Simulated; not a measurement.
# CH7BN2O2: molecular dynamics, part 2 of 2

Purpose: to follow the molecule's vibrations and see whether its bonds hold. The start is relaxed first. Runs: 150 steps of 1 fs under a Nosé-Hoover thermostat at 500 K; 150 steps of 0.5 fs at constant energy, with velocities drawn for 400 K. SMILES of the start: NBOC(N)O.

RKS BLYP/STO-3G. The steps go on from the part before.

### Step 6. Positions and forces

Positions (Å) and forces (eV/Å):

```xyz
13
time_fs=19.0 T=243 dE=0.3780
N    -0.137   -2.162    1.454    1.351   -0.188    0.981
B     0.475   -1.023    0.856   -1.070    0.235   -0.558
O    -0.357   -0.171    0.095    0.210   -0.502   -0.194
C     0.346    0.979   -0.654   -1.963    0.280    0.758
N    -0.527    1.467   -1.887    0.985   -0.465    0.491
O     0.457    2.072    0.343    0.442   -0.006   -0.782
H     0.351   -2.669    2.268   -0.548    0.432   -0.991
H    -1.158   -2.267    1.501   -1.134   -0.222    0.092
H     1.613   -0.938    1.011    0.919    0.408   -0.069
H     1.312    0.569   -1.041    0.496    0.514   -0.027
H    -0.721    0.521   -2.348   -0.255   -0.162   -0.420
H    -1.515    1.736   -1.526    0.346   -0.373    0.438
H    -0.476    2.521    0.180    0.221    0.049    0.281
13
time_fs=38.0 T=299 dE=0.3148
N    -0.127   -2.132    1.463    2.000   -0.165    1.104
B     0.447   -0.956    0.897    0.585    0.254    0.126
O    -0.361   -0.258    0.004   -0.815    0.088   -0.040
C     0.277    0.969   -0.605    0.282   -0.188   -0.485
N    -0.507    1.459   -1.839    0.152    0.335    0.020
O     0.500    2.065    0.293    0.182    1.124    1.188
H     0.379   -2.739    2.194   -0.610    0.733   -0.868
H    -1.112   -2.397    1.351   -1.050   -0.327   -0.189
H     1.573   -0.575    1.145   -0.745   -0.626    0.000
H     1.343    0.677   -0.834   -0.083   -0.048   -0.736
H    -0.889    0.607   -2.364    0.023   -0.282    0.223
H    -1.400    1.905   -1.421    0.107   -0.315   -0.078
H    -0.404    2.590    0.401   -0.029   -0.582   -0.263
13
time_fs=56.0 T=309 dE=0.3319
N    -0.117   -2.089    1.497    1.116   -0.601    0.772
B     0.391   -0.907    0.919   -0.282    0.127   -0.405
O    -0.420   -0.295   -0.078    1.611    1.026    0.353
C     0.338    0.957   -0.639   -0.152    0.847    0.350
N    -0.529    1.443   -1.825   -0.988    0.302    0.972
O     0.550    2.103    0.337    0.799   -1.652   -0.989
H     0.492   -2.749    2.080   -0.613    0.672   -0.454
H    -0.927   -2.581    1.087   -0.755   -0.462   -0.177
H     1.435   -0.500    1.271    0.077    0.090    0.041
H     1.350    0.717   -1.100   -0.182   -0.170    0.688
H    -0.820    0.484   -2.222   -0.182   -0.105   -0.298
H    -1.437    1.672   -1.235    0.316   -0.048   -0.933
H    -0.405    2.265    0.691   -0.764   -0.026    0.079
13
time_fs=75.0 T=292 dE=0.4044
N    -0.127   -2.087    1.501   -0.704   -0.411   -0.687
B     0.327   -0.872    0.938   -0.027    0.045    0.082
O    -0.308   -0.203   -0.102   -0.878   -1.863    0.622
C     0.322    0.999   -0.641    0.068   -0.390   -2.584
N    -0.609    1.434   -1.821   -0.157    1.314    0.308
O     0.578    1.977    0.350    0.722    0.926    0.434
H     0.486   -2.548    2.202    0.059   -0.255    0.274
H    -0.844   -2.757    1.104    0.155    0.365    0.160
H     1.259   -0.473    1.480    0.909    0.631    0.278
H     1.273    0.765   -1.216    0.172    0.080    0.608
H    -0.586    0.561   -2.429   -0.438   -0.326   -0.162
H    -1.642    1.511   -1.463    0.845   -0.549   -0.050
H    -0.351    1.990    0.780   -0.725    0.432    0.717
13
time_fs=94.0 T=296 dE=0.4670
N    -0.121   -2.089    1.466   -1.178    1.161   -1.973
B     0.388   -0.794    1.048   -0.071   -0.462   -0.143
O    -0.293   -0.322   -0.099    0.690    1.138   -0.358
C     0.333    1.009   -0.720   -0.274   -1.374    0.347
N    -0.684    1.506   -1.856    0.256    0.553    2.552
O     0.602    1.937    0.391    0.041   -0.113   -1.142
H     0.036   -2.527    2.370    0.451   -0.586    1.443
H    -1.045   -2.451    1.028    1.218    0.412    0.513
H     1.328   -0.238    1.586   -0.834   -0.651   -0.342
H     1.363    0.742   -1.103   -0.317    0.251   -0.516
H    -0.544    0.895   -2.711    0.204   -0.811   -0.127
H    -1.625    1.154   -1.417    0.534    0.082   -0.700
H    -0.358    2.061    0.737   -0.721    0.400    0.446
13
time_fs=112.0 T=300 dE=0.5279
N    -0.149   -2.024    1.453   -1.293   -0.048   -1.603
B     0.378   -0.776    1.026   -0.449   -0.574    0.029
O    -0.196   -0.346   -0.161   -1.153   -1.110    0.079
C     0.253    0.898   -0.703    3.152    2.432    1.095
N    -0.672    1.528   -1.683   -1.772   -0.387   -0.047
O     0.580    1.925    0.327    1.524   -0.842    0.157
H    -0.030   -2.319    2.416    0.280   -0.796    1.653
H    -1.032   -2.466    1.006    1.183    0.578    0.527
H     1.208   -0.251    1.667    0.135    0.141   -0.019
H     1.267    0.779   -1.166    0.219   -0.344   -0.465
H    -0.261    1.157   -2.576   -0.261   -0.202   -1.277
H    -1.569    0.924   -1.548    0.220    0.387   -0.460
H    -0.326    2.319    0.506   -1.786    0.766    0.331
13
time_fs=131.0 T=325 dE=0.5526
N    -0.216   -2.008    1.575   -1.094   -0.591   -1.640
B     0.305   -0.829    0.998   -0.182    0.163   -0.509
O    -0.181   -0.402   -0.254    1.310    0.840   -0.252
C     0.472    0.971   -0.742   -2.799   -0.131    0.611
N    -0.786    1.516   -1.613    0.850   -0.573    1.814
O     0.571    1.963    0.355    1.587   -1.528   -0.634
H     0.212   -2.528    2.360    0.277   -0.154    0.477
H    -0.791   -2.643    0.938    0.210    0.178    0.751
H     1.092   -0.251    1.586    0.909    0.677    0.658
H     1.449    0.874   -1.313   -0.214   -0.470    0.200
H    -0.414    1.547   -2.591    0.238   -0.074   -1.397
H    -1.448    0.644   -1.612    0.582    0.443   -0.087
H    -0.265    2.440    0.054   -1.674    1.218    0.008
13
time_fs=150.0 T=321 dE=0.5988
N    -0.280   -2.015    1.600    1.529    0.624    0.368
B     0.267   -0.837    0.958    0.895    0.380    1.307
O    -0.043   -0.393   -0.309   -1.269   -0.672    0.432
C     0.343    1.013   -0.702    1.329   -1.723   -1.551
N    -0.781    1.462   -1.567   -1.877    0.156    1.163
O     0.607    1.965    0.310    1.987   -0.187    1.147
H     0.394   -2.390    2.344   -0.936    0.084   -0.378
H    -0.860   -2.790    1.210   -0.193   -0.170   -0.469
H     1.068   -0.234    1.658   -0.675   -0.511   -0.561
H     1.306    0.806   -1.279    0.073    0.489    0.083
H    -0.413    1.826   -2.457    0.425    0.209   -1.478
H    -1.433    0.628   -1.752    0.611    0.344   -0.121
H    -0.242    2.494    0.288   -1.901    0.979    0.060
```

Reading of run 1. Against a set 500 K the second half averages 339 K with a spread of 55 K; 36 meV/atom has gone into potential energy, and a thermostat that acts over some 100 fs has not made it up in 150 fs. The conserved energy strays from its start by at most 1.41 meV/atom, 4.2 % of the mean kinetic energy, fair for a step of 1 fs. No bond forms or breaks.

### Step 7. Run 2

150 steps of 0.5 fs at constant energy, with velocities drawn for 400 K, starting from the last frame of an earlier run, with new velocities.

input.yaml

```yaml
crystal:
  periodic: [false, false, false]
  atoms:
    - { symbol: "N", position_ang: [-0.279822, -2.015516, 1.599605] }
    - { symbol: B, position_ang: [0.267217, -0.83721, 0.957453] }
    - { symbol: O, position_ang: [-0.042606, -0.393287, -0.309284] }
    - { symbol: C, position_ang: [0.343383, 1.012939, -0.702437] }
    - { symbol: "N", position_ang: [-0.78082, 1.462397, -1.56737] }
    - { symbol: O, position_ang: [0.606791, 1.964807, 0.309586] }
    - { symbol: H, position_ang: [0.393744, -2.389594, 2.343945] }
    - { symbol: H, position_ang: [-0.859933, -2.79, 1.210041] }
    - { symbol: H, position_ang: [1.067856, -0.233517, 1.657705] }
    - { symbol: H, position_ang: [1.306255, 0.806405, -1.279207] }
    - { symbol: H, position_ang: [-0.413442, 1.826262, -2.457183] }
    - { symbol: H, position_ang: [-1.433077, 0.62842, -1.751726] }
    - { symbol: H, position_ang: [-0.24162, 2.493604, 0.287802] }
basis:
  gaussian: { orbitals: STO-3G }
hamiltonian:
  xc: blyp
md:
  timestep: 0.5
  n_steps: 150
  ensemble: nve
  temperature: 400.0
  initial_velocities: maxwell_boltzmann
  seed: 560397
scf:
  lower_state_search: "off"
```

Started as:

```console
> dft run input.yaml --threads 1 --pin off --max-ram 2048MiB --backend cpu --events-out ev --progress --plain --runs-dir out
```

The program printed (excerpt; [...] marks lines left out):

```text
Warning: RAYON_NUM_THREADS=1 ignored (pool sized by the plan → 1); use --threads N
[...]
Functional definition: BLYP
[...]
574 factors; integrals over basis functions are off by at most 2.2e-5 eV
[...]
mean field -8780.66575666 eV, -322.6835148084 hartree, gradient 5.8e-6 eV, S^2 0.000000; 0 other end points of the search recorded, 0 dependent functions left out
[...]
reference -8780.66605776 eV, -322.6835258735 hartree; 24, 24 occupied and 13, 13 virtual orbitals, 574 factors
md step     0: t =     0.00 fs  T =   400.0 K  F+E_penalty+E_count = -8780.66575666 eV  E_kin = 0.568744 eV  conserved = -8780.09701267 eV  (14 SCF iters)
[...]
md step    18: t =     9.00 fs  T =   370.8 K  F+E_penalty+E_count = -8780.62336326 eV  E_kin = 0.527251 eV  conserved = -8780.09611248 eV  (20 SCF iters)
[...]
md step    36: t =    18.00 fs  T =   293.9 K  F+E_penalty+E_count = -8780.51340069 eV  E_kin = 0.417814 eV  conserved = -8780.09558688 eV  (21 SCF iters)
[...]
md step    54: t =    27.00 fs  T =   565.8 K  F+E_penalty+E_count = -8780.90203150 eV  E_kin = 0.804520 eV  conserved = -8780.09751174 eV  (21 SCF iters)
[...]
md step    72: t =    36.00 fs  T =   389.8 K  F+E_penalty+E_count = -8780.65145429 eV  E_kin = 0.554257 eV  conserved = -8780.09719740 eV  (20 SCF iters)
md step    73: t =    36.50 fs  T =   379.6 K  F+E_penalty+E_count = -8780.63700255 eV  E_kin = 0.539783 eV  conserved = -8780.09721985 eV  (20 SCF iters)
md step    74: t =    37.00 fs  T =   363.9 K  F+E_penalty+E_count = -8780.61417458 eV  E_kin = 0.517357 eV  conserved = -8780.09681753 eV  (20 SCF iters)
```

### Step 8. More of the same log: dynamics from the last frame of an earlier run

Output, continued (excerpt; [...] marks lines left out):

```text
md step    75: t =    37.50 fs  T =   347.2 K  F+E_penalty+E_count = -8780.58983188 eV  E_kin = 0.493610 eV  conserved = -8780.09622212 eV  (20 SCF iters)
[...]
md step    94: t =    47.00 fs  T =   387.2 K  F+E_penalty+E_count = -8780.64708804 eV  E_kin = 0.550473 eV  conserved = -8780.09661460 eV  (20 SCF iters)
[...]
md step   113: t =    56.50 fs  T =   453.0 K  F+E_penalty+E_count = -8780.74119466 eV  E_kin = 0.644114 eV  conserved = -8780.09708059 eV  (20 SCF iters)
[...]
md step   132: t =    66.00 fs  T =   380.1 K  F+E_penalty+E_count = -8780.63723203 eV  E_kin = 0.540465 eV  conserved = -8780.09676702 eV  (20 SCF iters)
[...]
md step   149: t =    74.50 fs  T =   393.7 K  F+E_penalty+E_count = -8780.65717172 eV  E_kin = 0.559822 eV  conserved = -8780.09734943 eV  (20 SCF iters)
[...]
Atom 5 at     0.716036     1.985193     0.285614 Å, force     0.678527    -0.935389    -1.187886 eV/Å
Atom 6 at     0.300779    -2.510893     2.289229 Å, force    -0.202676    -0.068909    -0.242885 eV/Å
Atom 7 at    -0.402738    -2.834274     0.741670 Å, force    -0.241049     0.585744     0.388027 eV/Å
Atom 8 at     1.041684    -0.249806     1.808175 Å, force     0.462040     0.695892     0.308647 eV/Å
Atom 9 at     1.218217     0.570294    -1.197200 Å, force     0.241373     0.791191     0.113865 eV/Å
Atom 10 at    -0.270329     2.188960    -2.238193 Å, force    -0.706648    -1.105782     0.297281 eV/Å
Atom 11 at    -0.962874     0.593095    -2.397107 Å, force     0.586089     0.330096     0.531749 eV/Å
Atom 12 at    -0.177123     2.398073     0.513662 Å, force    -1.513782     0.793999     0.553354 eV/Å
Dipole moment:     0.140325    -0.175739    -0.314977 e Å
Checks for a lower state left out: stability, starts, cluster_reference, orbital_swaps, neighbouring_geometries, increment
```

Wall time 1.9 min (1 thread of AMD EPYC 9B45 (Zen 5), shared host); peak memory 0.1 GiB.

### Step 9. Frames and traces

One step in 8; energies are changes from step 0:

| time (fs) | T (K) | potential energy change (meV/atom) | total energy change (meV/atom) |
| --- | --- | --- | --- |
| 0.0 | 400 | 0.0 | 0.00 |
| 4.0 | 289 | 12.2 | 0.08 |
| 8.0 | 346 | 5.9 | 0.04 |
| 12.0 | 421 | -2.3 | 0.01 |
| 16.0 | 377 | 2.5 | -0.02 |
| 20.0 | 329 | 7.8 | 0.02 |
| 24.0 | 420 | -2.1 | 0.10 |
| 28.0 | 550 | -16.4 | 0.04 |
| 32.0 | 501 | -11.1 | 0.01 |
| 36.0 | 390 | 1.1 | -0.01 |
| 40.0 | 383 | 1.9 | -0.01 |
| 44.0 | 400 | 0.1 | 0.08 |
| 48.0 | 337 | 7.0 | 0.10 |
| 52.0 | 259 | 15.6 | 0.11 |
| 56.0 | 445 | -4.9 | -0.04 |
| 60.0 | 467 | -7.3 | -0.03 |
| 64.0 | 352 | 5.3 | 0.06 |
| 68.0 | 392 | 0.9 | 0.05 |
| 72.0 | 417 | -1.7 | 0.07 |
| 75.0 | 375 | 2.8 | 0.00 |

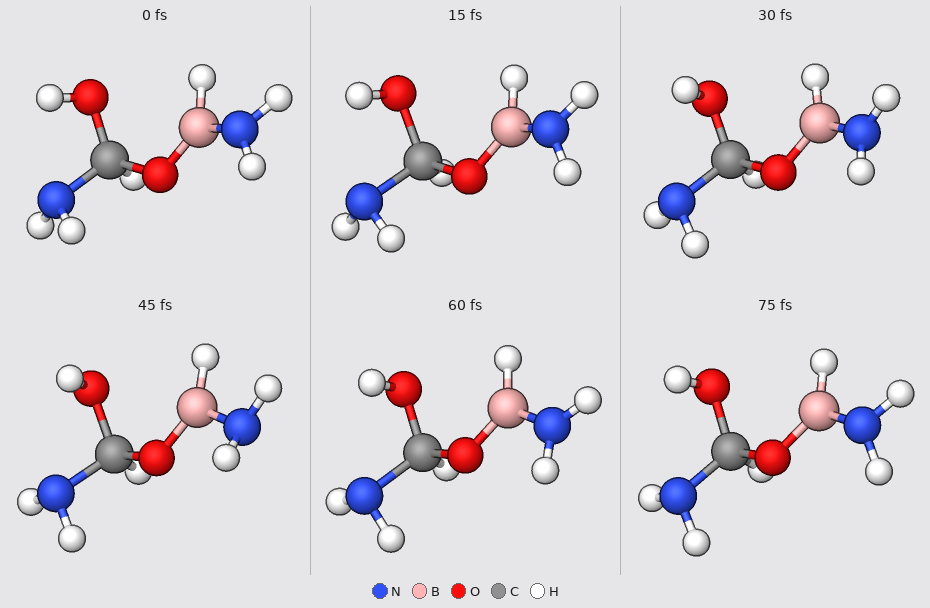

Six frames of the run, seen from a free direction. Sticks join atoms within a bonding distance in each frame.

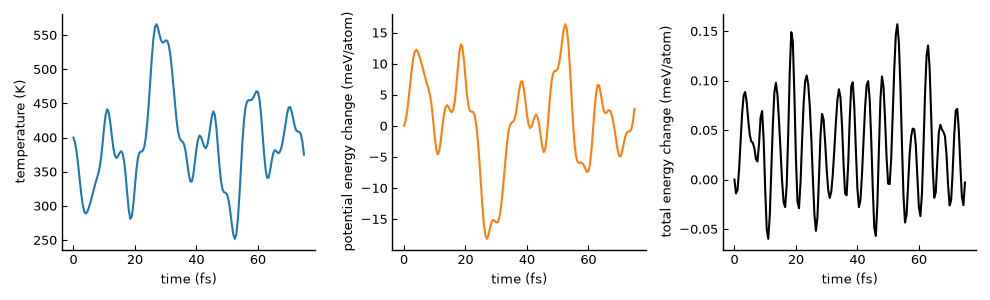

Time series of the run, each on its own scale.

### Step 10. Frames from the trajectory

Positions (Å) and forces (eV/Å):

```xyz
13
time_fs=9.5 T=392 dE=0.0118
N    -0.280   -2.020    1.599    1.220   -0.068    1.038
B     0.267   -0.874    0.949    0.917    0.821    0.793
O    -0.091   -0.429   -0.286   -0.614    1.094   -1.570
C     0.399    1.002   -0.720   -0.345   -0.345    0.225
N    -0.828    1.457   -1.594   -0.313   -0.907    1.956
O     0.643    2.038    0.344    1.313   -2.177   -1.188
H     0.310   -2.325    2.441   -0.737    0.055   -0.636
H    -0.701   -2.860    1.149   -0.382   -0.211   -0.392
H     1.061   -0.216    1.517    0.022   -0.208    0.660
H     1.428    0.865   -1.214   -0.631   -0.082   -0.089
H    -0.493    1.899   -2.463    0.973    0.762   -1.487
H    -1.345    0.570   -1.952    0.675    0.301    0.524
H    -0.254    2.481    0.304   -2.099    0.965    0.167
13
time_fs=19.0 T=285 dE=0.1658
N    -0.247   -2.033    1.593    0.417    0.236   -0.547
B     0.322   -0.854    1.000   -1.575   -0.457   -0.794
O    -0.163   -0.420   -0.316    1.895    0.354    2.146
C     0.411    0.968   -0.723   -0.969    1.684    0.823
N    -0.845    1.470   -1.591    0.692   -1.816    1.397
O     0.650    2.061    0.331    2.148   -2.697   -1.568
H     0.002   -2.411    2.557    0.070    0.340   -0.791
H    -0.668   -2.763    0.980   -0.559   -0.401    0.064
H     1.024   -0.316    1.734    0.714    1.083    0.137
H     1.386    0.865   -1.318   -0.364   -0.167    0.454
H    -0.377    1.883   -2.427    0.811    1.070   -1.389
H    -1.004    0.475   -1.988   -0.961    0.150   -0.217
H    -0.293    2.366    0.449   -2.321    0.621    0.285
13
time_fs=28.0 T=550 dE=-0.2134
N    -0.209   -2.049    1.528    0.253    0.092    0.590
B     0.324   -0.814    1.033   -1.376    0.032   -1.171
O    -0.155   -0.393   -0.257    0.650   -0.042    1.734
C     0.353    1.001   -0.683    0.023   -2.440   -1.466
N    -0.798    1.444   -1.590   -0.606    0.535    0.584
O     0.642    2.004    0.268    2.366   -0.103    0.158
H    -0.147   -2.379    2.539    0.233    0.342   -0.779
H    -0.892   -2.643    0.997   -0.029    0.099   -0.119
H     1.012   -0.129    1.679    0.301   -0.004    0.375
H     1.298    0.759   -1.247    0.409    0.402    0.013
H    -0.289    1.974   -2.337    0.223    0.721   -0.926
H    -1.113    0.572   -2.107   -0.006   -0.507   -0.048
H    -0.277    2.180    0.590   -2.443    0.871    1.056
13
time_fs=37.5 T=347 dE=0.0759
N    -0.170   -2.054    1.440   -0.089   -0.082    1.202
B     0.268   -0.758    1.047    1.855   -0.165    2.748
O    -0.125   -0.359   -0.142   -2.006    0.552   -3.742
C     0.308    0.919   -0.715    1.339    1.390    0.594
N    -0.767    1.442   -1.614   -1.671   -0.745    0.791
O     0.630    1.961    0.251    2.766    0.035   -0.508
H    -0.077   -2.297    2.471   -0.176   -0.121   -0.579
H    -1.074   -2.411    1.038    0.065   -0.308    0.014
H     1.027   -0.095    1.690   -0.247   -0.533    0.157
H     1.344    0.828   -1.154    0.089   -0.626   -0.676
H    -0.378    2.123   -2.291    0.740    0.590   -0.748
H    -1.184    0.650   -2.174    0.004   -0.311   -0.275
H    -0.203    2.142    0.751   -2.667    0.323    1.020
13
time_fs=47.0 T=387 dE=0.0187
N    -0.147   -2.059    1.394   -0.550   -0.222    1.682
B     0.291   -0.717    1.161    0.404    0.063   -1.465
O    -0.173   -0.317   -0.147    0.138   -0.979    1.817
C     0.356    0.890   -0.749   -0.236    1.421    0.330
N    -0.813    1.443   -1.641   -0.358   -0.561    0.500
O     0.640    1.950    0.283    2.468   -0.915   -1.786
H    -0.053   -2.397    2.400   -0.027   -0.042   -0.441
H    -1.104   -2.344    1.047    0.255   -0.199   -0.351
H     1.080   -0.248    1.968   -0.713    0.005   -1.093
H     1.286    0.628   -1.344    0.258    0.432    0.263
H    -0.303    2.110   -2.282    0.378    0.628   -0.575
H    -1.071    0.650   -2.331    0.215   -0.039    0.267
H    -0.286    2.022    0.646   -2.231    0.408    0.853
13
time_fs=56.0 T=445 dE=-0.0643
N    -0.150   -2.059    1.413   -0.417   -0.116    0.567
B     0.308   -0.717    1.161   -0.270   -0.677   -0.741
O    -0.218   -0.312   -0.100    0.982    0.470   -0.070
C     0.396    0.941   -0.757   -1.452   -0.917    0.723
N    -0.852    1.442   -1.667    1.974   -0.128   -0.336
O     0.658    1.919    0.284    1.654   -0.057   -1.049
H    -0.047   -2.612    2.315    0.004    0.546   -0.413
H    -0.958   -2.441    0.834    0.578    0.085    0.220
H     1.055   -0.161    1.918   -0.337   -0.207   -0.549
H     1.322    0.668   -1.357   -0.053    0.212    0.345
H    -0.269    2.127   -2.311   -0.652   -0.109    0.264
H    -0.862    0.599   -2.360   -0.392    0.097    0.105
H    -0.316    2.047    0.501   -1.620    0.801    0.934
13
time_fs=65.5 T=381 dE=0.0262
N    -0.173   -2.047    1.450   -0.372   -1.260   -0.690
B     0.299   -0.769    1.096    0.413    0.700    0.510
O    -0.230   -0.290   -0.065   -0.679   -0.011   -2.651
C     0.338    0.955   -0.722   -0.032   -0.136    0.062
N    -0.810    1.419   -1.687   -0.060    0.007   -0.274
O     0.676    1.909    0.269    2.301    1.017    0.263
H     0.062   -2.668    2.264    0.182    0.377   -0.081
H    -0.577   -2.607    0.637   -0.086    0.141    0.801
H     1.003   -0.083    1.705    0.553   -0.038    0.903
H     1.371    0.793   -1.190   -0.479   -0.661   -0.260
H    -0.446    2.236   -2.338    0.250   -1.017    0.800
H    -0.895    0.585   -2.380    0.035    0.412    0.233
H    -0.173    2.341    0.570   -2.025    0.469    0.384
13
time_fs=75.0 T=375 dE=0.0358
N    -0.199   -2.074    1.463    1.008    0.093   -0.117
B     0.322   -0.769    1.070   -1.980   -1.174   -1.180
O    -0.265   -0.279   -0.129   -0.272   -1.643    2.067
C     0.266    0.949   -0.682    2.574   -0.547   -0.745
N    -0.775    1.382   -1.678   -0.634    2.185   -0.788
O     0.716    1.985    0.286    0.678   -0.935   -1.188
H     0.301   -2.511    2.289   -0.203   -0.069   -0.243
H    -0.403   -2.834    0.742   -0.241    0.586    0.388
H     1.042   -0.250    1.808    0.462    0.696    0.309
H     1.218    0.570   -1.197    0.241    0.791    0.114
H    -0.270    2.189   -2.238   -0.707   -1.106    0.297
H    -0.963    0.593   -2.397    0.586    0.330    0.532
H    -0.177    2.398    0.514   -1.514    0.794    0.553
```

Reading of run 2. The temperature starts at 400 K and averages 385 K in the second half, where it ranges from 252 to 468 K. The total energy strays from its start by at most 0.16 meV/atom, 0.4 % of the mean kinetic energy, which is good for a step of 0.5 fs. The bonds all hold.

### Step 11. Results

This closing draws on all 2 parts.

| quantity | value |
| --- | --- |
| relaxation of the start | 31 moves, 2.495 eV lower, not converged |
| run 1: length | 150 steps of 1 fs |
| run 1: temperature, first and last step | 500 and 321 K |
| run 1: temperature, second half | mean 339 K, from 266 to 532 K |
| run 1: potential energy, second half | +36 meV/atom from this run's first step |
| run 1: largest change of the conserved energy | 1.41 meV/atom |
| run 1: bonds formed or broken | 0 |
| run 2: length | 150 steps of 0.5 fs |
| run 2: temperature, first and last step | 400 and 375 K |
| run 2: temperature, second half | mean 385 K, from 252 to 468 K |
| run 2: potential energy, second half | +2 meV/atom from this run's first step |
| run 2: largest change of the total energy | 0.16 meV/atom |
| run 2: bonds formed or broken | 0 |

In words: Mean temperatures of the second halves: 339 K, 385 K. No bond formed or broke in any run. Averages from a run of 75 fs with 13 atoms are rough. The nuclei move classically, without zero-point motion, which matters most for hydrogen. In so small a basis the energies are only a sketch.
